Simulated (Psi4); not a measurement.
# CH6AlFSi (SMILES C[SiH2][AlH][F]), step by step, part 2 of 3

Psi4 1.11. Earlier steps stand in the parts before.

## (3) The doublet cation: a single-point energy at UPBE0/def2-SVPD (density fitting) (run 2)

ch6alfsi.in reads:

```
memory 1600 MB

molecule {
  1 2
  C      0.207971     1.535479    -0.552666
  Si    -0.493481     0.183914     0.569370
  Al     0.322162    -2.061221     0.004394
  F     -0.261199    -3.331499     0.947815
  H     -0.181667     2.522370    -0.263743
  H     -0.062576     1.359770    -1.604074
  H      1.305344     1.573895    -0.490705
  H     -1.991296     0.188658     0.491106
  H     -0.140536     0.479348     1.996977
  H      1.335339    -2.490822    -1.139114
  units angstrom
  symmetry c1
}

set {
  basis def2-SVPD
  reference uks
}

E, wfn = energy("pbe0", return_wfn=True)
print_variables()
```

On the command line:

```sh
psi4 ch6alfsi.in ch6alfsi.out -n 1
```

ch6alfsi.out, cut to the lines that bear on the results:

```text
[...]
  Running in c1 symmetry.
[...]
  Nuclear repulsion =  190.711044633667200
[...]
  Multiplicity = 2
[...]
  Nalpha       = 24
  Nbeta        = 23
[...]
    Number of basis functions: 139
[...]
   @DF-UKS iter   1:  -672.30463446183364   -2.46822e-01   5.16896e-03 DIIS/ADIIS
[...]
   @DF-UKS iter  10:  -672.54661587072599   -9.92067e-08   6.12608e-07 DIIS
[...]
   @S^2 Observed:                7.584019726E-01
[...]
  @DF-UKS Final Energy:  -672.54661587072599
   => Energetics <=
    Nuclear Repulsion Energy =            190.7110446336671998
    One-Electron Energy =               -1301.7486306591856646
    Two-Electron Energy =                 481.5859925676324451
    DFT Exchange-Correlation Energy =     -43.0950224128398105
    Empirical Dispersion Energy =           0.0000000000000000
    VV10 Nonlocal Energy =                  0.0000000000000000
    Total Energy =                       -672.5466158707258728
[...]
```

Wall time 19 s (1 thread of Intel Xeon Platinum 8375C at 2.90GHz (Ice Lake), shared host); peak memory 1 GiB.

## (4) The doublet cation: a structure relaxation at UPBE0/def2-SVPD (density fitting) (run 3)

run.py reads:

```python
import psi4

psi4.set_memory(1600000000)
psi4.set_num_threads(1)
psi4.core.set_output_file('output.dat', False)

geom = psi4.geometry("""
1 2
C      0.207971     1.535479    -0.552666
Si    -0.493481     0.183914     0.569370
Al     0.322162    -2.061221     0.004394
F     -0.261199    -3.331499     0.947815
H     -0.181667     2.522370    -0.263743
H     -0.062576     1.359770    -1.604074
H      1.305344     1.573895    -0.490705
H     -1.991296     0.188658     0.491106
H     -0.140536     0.479348     1.996977
H      1.335339    -2.490822    -1.139114
units angstrom
symmetry c1
""")

psi4.set_options({
    'reference': 'uks',
    'geom_maxiter': 50,
})

e = psi4.optimize("pbe0/def2-SVPD", molecule=geom)
print(f'total energy {e:.8f} hartree = {e * 27.211386:.5f} eV')
print(geom.to_string(dtype='xyz', units='Angstrom'))
```

On the command line:

```sh
python run.py
```

output.dat:

```text
gradient() will perform analytic gradient computation.

   => Loading Basis Set <=

    Name: DEF2-SVPD
    Role: ORBITAL
    Keyword: BASIS

         ---------------------------------------------------------
                                   SCF
                              UKS Reference
                        1 Threads,   1525 MiB Core
         ---------------------------------------------------------

  ==> Geometry <==

    Molecular point group: c1
    Full point group: C1

    Geometry (in Angstrom), charge = 1, multiplicity = 2:

       Center              X                  Y                   Z               Mass
    ------------   -----------------  -----------------  -----------------  -----------------
         C            0.287464315978     2.531908615854    -0.839668286465    12.000000000000
         SI          -0.413987684022     1.180343615854     0.282367713535    27.976926534650
         AL           0.401655315978    -1.064791384146    -0.282608286465    26.981538530000
[... 6 lines of this table left out ...]
         H            1.414832315978    -1.494392384146    -1.426116286465     1.007825032230

  Running in c1 symmetry.

  Rotational constants: A =      0.39758  B =      0.05775  C =      0.05182 [cm^-1]
  Rotational constants: A =  11919.23103  B =   1731.36439  C =   1553.62149 [MHz]
  Nuclear repulsion =  190.711044633667200

  Charge       = 1
  Multiplicity = 2
  Electrons    = 47
  Nalpha       = 24
  Nbeta        = 23

  ==> Algorithm <==

  SCF Algorithm Type is DF.
  DIIS enabled.
  MOM disabled.
  Fractional occupation disabled.
  Guess Type is SAD.
  Energy threshold   = 1.00e-08
  Density threshold  = 1.00e-08
  Integral threshold = 1.00e-12

  ==> Primary Basis <==

  Basis Set: DEF2-SVPD
    Blend: DEF2-SVPD
    Number of shells: 61
    Number of basis functions: 139
    Number of Cartesian functions: 147
    Spherical Harmonics?: true
    Max angular momentum: 2

  ==> DFT Potential <==

   => LibXC <=

    Version 7.1.2

   => Composite Functional: PBE0 <=

    PBE0 Hyb-GGA Exchange-Correlation Functional

    Deriv               =              1
    GGA                 =           TRUE
    Meta                =          FALSE

    Exchange Hybrid     =           TRUE
    MP2 Hybrid          =          FALSE

   => Exchange Functionals <=

    0.7500   Perdew, Burke & Ernzerhof

   => Exact (HF) Exchange <=

    0.2500               HF

   => Correlation Functionals <=

    1.0000   Perdew, Burke & Ernzerhof

   => LibXC Density Thresholds  <==

    XC_HYB_GGA_XC_PBEH:  1.00E-15

   => Molecular Quadrature <=

    Radial Scheme          =       TREUTLER
    Pruning Scheme         =           NONE
    Nuclear Scheme         =       TREUTLER

    Blocking Scheme        =         OCTREE
    BS radius alpha        =              1
    Pruning alpha          =              1
    Radial Points          =             75
    Spherical Points       =            302
    Total Points           =         217473
    Total Blocks           =           1689
    Max Points             =            256
    Max Functions          =            137
    Weights Tolerance      =       1.00E-15

   => Loading Basis Set <=

    Name: (DEF2-SVPD AUX)
    Role: JKFIT
    Keyword: DF_BASIS_SCF

  ==> Integral Setup <==

  DFHelper Memory: AOs need 0.078 GiB; user supplied 0.414 GiB.
  SCF_SUBTYPE=INCORE selected. In-core MEM_DF algorithm will be used.
  Using in-core AOs.

  ==> MemDFJK: Density-Fitted J/K Matrices <==

    J tasked:                   Yes
    K tasked:                   Yes
    wK tasked:                   No
    Memory [MiB]:               423
    Algorithm:                 Core
    Schwarz Cutoff:           1E-12
    Mask sparsity (%):       3.4988
    Fitting Condition:        1E-10

   => Auxiliary Basis Set <=

  Basis Set: (DEF2-SVPD AUX)
    Blend: DEF2-UNIVERSAL-JKFIT
    Number of shells: 162
    Number of basis functions: 516
    Number of Cartesian functions: 612
    Spherical Harmonics?: true
    Max angular momentum: 4

  Cached 100.0% of DFT collocation blocks in 0.704 [GiB].

  Minimum eigenvalue in the overlap matrix is 3.2731988328E-04.
  Reciprocal condition number of the overlap matrix is 3.7393680849E-05.
    Using symmetric orthogonalization.

  ==> Pre-Iterations <==

  SCF Guess: Superposition of Atomic Densities via on-the-fly atomic UHF (no occupation information).

   -------------------------
    Irrep   Nso     Nmo
   -------------------------
     A        139     139
   -------------------------
    Total     139     139
   -------------------------

  ==> Iterations <==

                           Total Energy        Delta E     RMS |[F,P]|

   @DF-UKS iter SAD:  -672.05781214377134   -6.72058e+02   0.00000e+00
[... 8 lines left out ...]
   @DF-UKS iter   9:  -672.54661577151933   -5.62086e-07   1.76895e-06 DIIS
[... 16 lines left out ...]
   @S^2 Expected:                7.500000000E-01
[... 54 lines left out ...]
    DFT Exchange-Correlation Energy =     -43.0950313405401175
[... 152 lines left out ...]
	Measures of convergence in internal coordinates in au.
[... 150 lines left out ...]
   @DF-UKS iter   4:  -672.56269103043553   -1.39528e-05   1.14687e-05 DIIS
[... 16 lines left out ...]
   @Spin Contamination Metric:   6.701534940E-03
[... 18 lines left out ...]
    Two-Electron Energy =                 481.1347761221775841
[... 120 lines left out ...]
	                                 ==> Convergence Check <==
[... 114 lines left out ...]
   @DF-UKS iter   3:  -672.57086624089288   -1.83080e-04   2.31618e-05 DIIS
[... 8 lines left out ...]
  Energy and wave function converged.
[... 26 lines left out ...]
    One-Electron Energy =               -1299.3113075240316903
[... 73 lines left out ...]
    Weights Tolerance      =       1.00E-15
[... 161 lines left out ...]
   @DF-UKS iter   2:  -672.57276506410938   -8.40604e-05   6.00698e-05 DIIS
[... 8 lines left out ...]
   @DF-UKS iter  11:  -672.57282112734140   -5.00222e-12   4.04958e-09 DIIS
[... 26 lines left out ...]
    Nuclear Repulsion Energy =            188.2573175608290228
[... 31 lines left out ...]
 Dipole Z            :          2.5085435           -3.2844260           -0.7758825
[... 209 lines left out ...]
   @DF-UKS iter   1:  -672.57326281983308   -1.24849e-02   3.87057e-05 DIIS
[... 8 lines left out ...]
   @DF-UKS iter  10:  -672.57329945747767   -1.35287e-11   5.33559e-09 DIIS
[... 26 lines left out ...]
    Nuclear Repulsion Energy =            187.6042106688568367
[... 31 lines left out ...]
 Dipole Z            :          2.5562388           -3.3556377           -0.7993989
[... 209 lines left out ...]
   @DF-UKS iter   1:  -672.57339871100373   -5.01014e-03   2.14600e-05 DIIS
[... 8 lines left out ...]
   @DF-UKS iter  10:  -672.57341118805891   -5.91172e-12   3.52336e-09 DIIS
[... 26 lines left out ...]
    Nuclear Repulsion Energy =            187.4544667179744124
[... 31 lines left out ...]
 Dipole Z            :          2.6090751           -3.3983411           -0.7892660
[... 203 lines left out ...]
   @DF-UKS iter   1:  -672.57280560764161   -1.12564e-02   9.41403e-05 DIIS
[... 8 lines left out ...]
   @DF-UKS iter  10:  -672.57293166962620   -2.08047e-11   9.03280e-09 DIIS
[... 26 lines left out ...]
    Nuclear Repulsion Energy =            187.6572034760597774
[... 31 lines left out ...]
 Dipole Z            :          2.3764627           -3.3468028           -0.9703401
[... 206 lines left out ...]
   @DF-UKS iter   1:  -672.57359509037940   -1.44167e-03   2.04053e-05 DIIS
[... 8 lines left out ...]
  Energy and wave function converged.
[... 26 lines left out ...]
    One-Electron Energy =               -1296.5318313635771119
[... 73 lines left out ...]
    Weights Tolerance      =       1.00E-15
[... 161 lines left out ...]
   @DF-UKS iter   2:  -672.57362068441194   -5.50106e-06   8.14495e-06 DIIS
[... 16 lines left out ...]
   @Spin Contamination Metric:   3.937828471E-03
[... 18 lines left out ...]
    Two-Electron Energy =                 479.2407297714793231
[... 120 lines left out ...]
	                                 ==> Convergence Check <==
[... 114 lines left out ...]
   @DF-UKS iter   3:  -672.57362925597545   -2.69006e-07   2.23997e-06 DIIS
[... 16 lines left out ...]
   @S^2 Expected:                7.500000000E-01
[... 18 lines left out ...]
    DFT Exchange-Correlation Energy =     -43.1069190559303976
[... 121 lines left out ...]
	Measures of convergence in internal coordinates in au.
[... 119 lines left out ...]
   @DF-UKS iter   4:  -672.57363245788167   -3.06064e-08   9.65602e-07 DIIS
[... 16 lines left out ...]
   @S^2 Observed:                7.539062366E-01
[... 18 lines left out ...]
    Empirical Dispersion Energy =           0.0000000000000000
[... 125 lines left out ...]
	   Step    Total Energy     Delta E     Max Force     RMS Force      Max Disp      RMS Disp
[... 109 lines left out ...]
   @DF-UKS iter   5:  -672.57363176273884   -8.47194e-10   1.07810e-07 DIIS
[... 16 lines left out ...]
   @S   Observed:                5.000000000E-01
[... 37 lines left out ...]
    Final Occupation by Irrep:
              A
    DOCC [    23 ]
    SOCC [     1 ]
    NA   [    24 ]
    NB   [    23 ]

  @DF-UKS Final Energy:  -672.57363176293666

   => Energetics <=

    Nuclear Repulsion Energy =            188.4392046015705944
    One-Electron Energy =               -1297.4716257128361576
    Two-Electron Energy =                 479.5661282394747786
    DFT Exchange-Correlation Energy =     -43.1073388911458579
    Empirical Dispersion Energy =           0.0000000000000000
    VV10 Nonlocal Energy =                  0.0000000000000000
    Total Energy =                       -672.5736317629367704

  UHF NO Occupations:
  HONO-2 :   22  A 1.9994396
  HONO-1 :   23  A 1.9988397
  HONO-0 :   24  A 1.0000000
  LUNO+0 :   25  A 0.0011603
  LUNO+1 :   26  A 0.0005604
  LUNO+2 :   27  A 0.0000831
  LUNO+3 :   28  A 0.0000770

Computation Completed

Properties will be evaluated at   0.000000,   0.000000,   0.000000 [a0]

Properties computed using the SCF density matrix

 Multipole Moments:

 ------------------------------------------------------------------------------------
     Multipole            Electronic (a.u.)      Nuclear  (a.u.)        Total (a.u.)
 ------------------------------------------------------------------------------------

 L = 1.  Multiply by 2.5417464519 to convert [e a0] to [Debye]
 Dipole X            :         -0.4315524            0.9985689            0.5670165
 Dipole Y            :        -10.4926090           11.5663979            1.0737889
 Dipole Z            :          2.5407156           -3.4364346           -0.8957190
 Magnitude           :                                                    1.5089211

 ------------------------------------------------------------------------------------

	total time  =         13 seconds =       0.22 minutes

         ------------------------------------------------------------
                                   SCF GRAD
         ------------------------------------------------------------

  ==> Geometry <==

    Molecular point group: c1
    Full point group: C1

    Geometry (in Angstrom), charge = 1, multiplicity = 2:

       Center              X                  Y                   Z               Mass
    ------------   -----------------  -----------------  -----------------  -----------------
         C            0.321930974568     2.546823595531    -0.885499548075    12.000000000000
         SI          -0.386466247529     1.260475396501     0.229489534328    27.976926534650
         AL           0.467200512235    -1.287007574161    -0.320330502889    26.981538530000
[... 6 lines of this table left out ...]
         H            1.475499751203    -1.556242408072    -1.491466369373     1.007825032230

  Nuclear repulsion =  188.439204601570594

   => Molecular Quadrature <=

    Radial Scheme          =       TREUTLER
    Pruning Scheme         =           NONE
    Nuclear Scheme         =       TREUTLER

    Blocking Scheme        =         OCTREE
    BS radius alpha        =              1
    Pruning alpha          =              1
    Radial Points          =             75
    Spherical Points       =            302
    Total Points           =         217528
    Total Blocks           =           1683
    Max Points             =            256
    Max Functions          =            136
    Weights Tolerance      =       1.00E-15

  -Total Gradient:
     Atom            X                  Y                   Z
    ------   -----------------  -----------------  -----------------
       1       -0.000129259693     0.000008785450     0.000146736623
       2        0.000083255511    -0.000055183015    -0.000091323576
       3       -0.000160443633    -0.000033869597     0.000203340784
[... 6 lines of this table left out ...]
      10       -0.000011114421    -0.000055392390     0.000026065298

	total time  =          5 seconds =       0.08 minutes

    			-----------------------------------------

    			 OPTKING 3.0: for geometry optimizations

    			        with contributions from

    			-----------------------------------------

	                            ===> Fragment 1 <==

	 Z (Atomic Numbers)          Masses                          Geom
	       6.000000            12.000000          0.60836137  4.81279909 -1.67335163
	      14.000000            27.976927         -0.73031536  2.38195329  0.43367237
	      13.000000            26.981539          0.88288101 -2.43209184 -0.60533692
[... 6 lines of this table left out ...]
	       1.000000             1.007825          2.78829043 -2.94087194 -2.81846296

	 - Coordinate -           - BOHR/RAD -       - ANG/DEG -
	 R(1,2)           =         3.484339           1.843833
	 R(1,5)           =         2.090248           1.106112
	 R(1,6)           =         2.077623           1.099431
[... 35 lines of this table left out ...]
	 D(9,2,3,10)      =        -2.132174        -122.164591

	        --- Internal Coordinate Step in ANG or DEG, aJ/ANG or AJ/DEG ---
	-------------------------------------------------------------------------------
	           Coordinate      Previous         Force          Change          New
	           ----------      --------        ------          ------        ------
	               R(1,2)       1.84383        0.00067        0.00034       1.84417
	               R(1,5)       1.10611        0.00020        0.00003       1.10614
	               R(1,6)       1.09943       -0.00007       -0.00001       1.09942
[... 35 lines of this table left out ...]
	          D(9,2,3,10)    -122.16459       -0.00000       -0.02003    -122.18462
	-------------------------------------------------------------------------------

	                                 ==> Convergence Check <==

	Measures of convergence in internal coordinates in au.

	Criteria marked as inactive (o), active & met (*), and active & unmet ( ).

	----------------------------------------------------------------------------------------------
	   Step    Total Energy     Delta E     Max Force     RMS Force      Max Disp      RMS Disp
	----------------------------------------------------------------------------------------------
	  Convergence Criteria     1.00e-06 *    3.00e-04 *             o    1.20e-03 *             o
	----------------------------------------------------------------------------------------------
	    15    -672.57363176    7.07e-07 *    2.11e-04 *    5.54e-05 o    4.50e-03      1.17e-03 o  ~
	----------------------------------------------------------------------------------------------

Next Geometry in Ang
	Fragment 1 (Ang)

	    C   0.3228808734   2.5441410316  -0.8861225482
	   Si  -0.3885995545   1.2618279897   0.2321080393
	   Al   0.4671426350  -1.2851552887  -0.3204619883
[... 6 lines of this table left out ...]
	    H   1.4754488640  -1.5478048502  -1.4932825875

    Final optimized geometry and variables:
    Molecular point group: c1
    Full point group: C1

    Geometry (in Angstrom), charge = 1, multiplicity = 2:

    C            0.321930974568     2.546823595531    -0.885499548075
    SI          -0.386466247529     1.260475396501     0.229489534328
    AL           0.467200512235    -1.287007574161    -0.320330502889
[... 6 lines of this table left out ...]
    H            1.475499751203    -1.556242408072    -1.491466369373

[set-up sections that repeat, and orbital energies of the middle runs, are left out above]
```

The script printed:

```text
Some dependencies such as QCElemental have not yet finished migration to pydantic v2. If issues are encountered please downgrade pydantic or upgrade QCElemental as appropriate
	Change in internal coordinate of 5.45e-01 exceeds limit of 5.00e-01.
	Skipping Hessian update for step 1.
	Previous geometry is closer to target in internal coordinates, so using that one.

	Best geometry has RMS(Delta(q)) = 1.05e-04

	Previous geometry is closer to target in internal coordinates, so using that one.

	Best geometry has RMS(Delta(q)) = 3.20e-03

	Energy has increased in a minimization.
	Energy ratio indicates iffy step.
	Intrafrag trust radius decreased to   0.25.
	Previous geometry is closer to target in internal coordinates, so using that one.

	Best geometry has RMS(Delta(q)) = 2.14e-05

	Energy has increased in a minimization.
	Energy ratio indicates iffy step.
	Intrafrag trust radius decreased to   0.25.
Optimizer: Optimization complete!
total energy -672.57363176 hartree = -18301.66071 eV
10
1 2 AlCFH6Si
C                     0.321930974568     2.546823595531    -0.885499548075
Si                   -0.386466247529     1.260475396501     0.229489534328
Al                    0.467200512235    -1.287007574161    -0.320330502889
F                    -0.360033933831    -2.109795004435     0.842854951880
H                    -0.088939830519     3.523377401684    -0.567676809870
H                     0.031120550073     2.392729245721    -1.934514469090
H                     1.416738111505     2.608284954477    -0.805801281324
H                    -1.797520146671     0.822133809202     0.042625611829
H                     0.137161830512     1.122047545802     1.617096218883
H                     1.475499751203    -1.556242408072    -1.491466369373
```

It took 5.3 min on 1 thread of Intel Xeon Platinum 8375C at 2.90GHz (Ice Lake), shared host; peak memory 1.2 GiB.

Step by step:

```csv
step,energy from the first frame kept (eV),largest force (eV/Å)
0,0.0000,3.6682
1,-0.4376,1.9654
2,-0.6603,0.6055
3,-0.7131,0.2500
4,-0.7261,0.1751
5,-0.7291,0.0797
6,-0.7161,0.2759
7,-0.7312,0.0267
8,-0.7322,0.0522
9,-0.7335,0.0364
10,-0.7344,0.0166
11,-0.7349,0.0140
12,-0.7351,0.0140
13,-0.7352,0.0155
14,-0.7351,0.0134
```

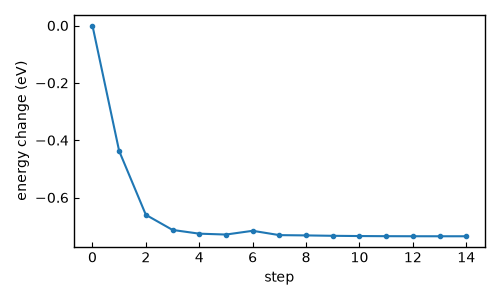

Energy along the run.

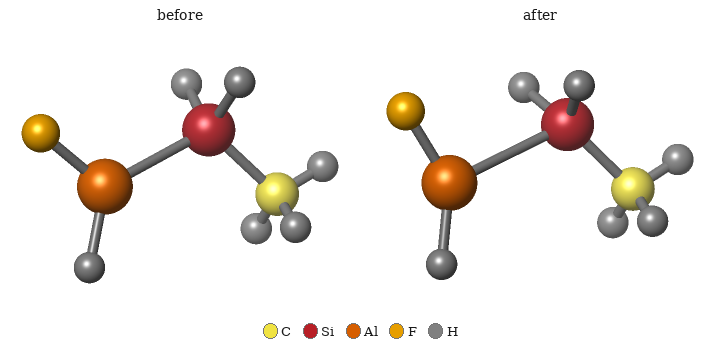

Before and after, at one scale.

After the run. Bond lengths: C1–Si2 1.844 Å, Si2–Al3 2.742 Å, Al3–F4 1.648 Å, C1–H5 1.106 Å, C1–H6 1.099 Å, C1–H7 1.099 Å, Si2–H8 1.489 Å, Si2–H9 1.490 Å, Al3–H10 1.569 Å. Some angles: C1–Si2–Al3 114.0°, Si2–Al3–F4 99.6°, C1–Si2–H8 119.6°, C1–Si2–H9 119.5°, Al3–Si2–H8 89.8°, Al3–Si2–H9 89.5°, Si2–C1–H5 107.4°, Si2–C1–H6 112.2°, Si2–C1–H7 112.2°, Si2–Al3–H10 120.6°.

[end of part 2 of 3]
